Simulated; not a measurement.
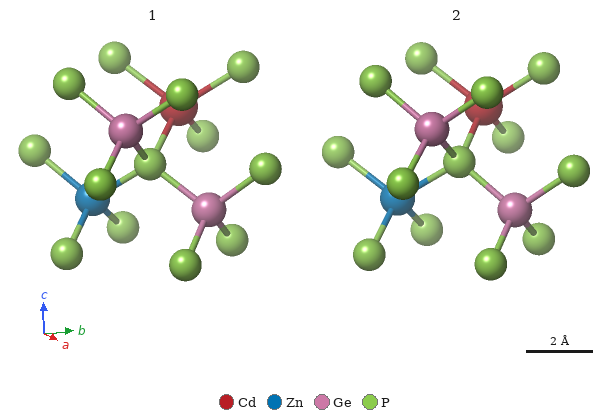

Two geometries of solid Cd8Zn8Ge16P32 (a generated structure, set up in P1), drawn at one scale. One is the start of a relaxation, the other its converged end. The picture is a ball-and-stick view of the atoms within 4.2 Å of the atom that moves most (axes of the cell of the calculation (origin shifted)), seen slightly off an axis.

These are results of DFT, PBEsol, PAW, plane waves, not measurements. Settings: plane-wave cutoff 420 eV; k-point mesh 1 × 1 × 1; mesh shifted by (0.25, 0.25, 0.25); no spin polarisation; cell relaxed at fixed alpha, beta, gamma; force threshold 0.03 eV/Å; at most 80 steps.

**Which geometry has the lower energy?**

Structure 1 is the relaxed one. Over 5 geometry steps the energy falls by 1.758 eV per cell of the calculation. The largest force component goes from 1.4 to 0.006 eV/Å. Pressure: 0.65 GPa at the start and 0.00 GPa at the end. The atom that moves furthest relative to the cell is a P atom (0.18 Å along [0 −2 −1]). Largest moves by element: P 0.18 Å, Ge 0.10 Å, Zn 0.08 Å, Cd 0.07 Å. Cell: a 11.138 → 11.123 Å (−0.1 %), b 11.138 → 11.129 Å (−0.1 %), c 10.773 → 10.801 Å (+0.3 %). Volume +0.1 %. Some distances before and after: P–Zn 2.465 → 2.350 Å, Cd–P 2.414 → 2.509 Å, P–Zn 2.457 → 2.363 Å, Cd–P 2.435 → 2.515 Å. Among the angles between lasting bonds that change: P–Cd–P 107.1° → 112.2°, Cd–P–Ge 110.6° → 105.9°, Zn–P–Ge 107.6° → 111.6°. The space group stays P1 (No. 1).

The run behind this (64 atoms in its input) took 6.8 s on one NVIDIA GB200 GPU, with 8 threads of Arm Neoverse V2. The command was `dft run in.yaml --threads 8 --pin off --max-ram 118750MiB --runs-dir r --events-out ev --progress --plain --backend cuda --devices 0, --max-vram 170GiB`. The host was shared with other jobs. The program was a development build.
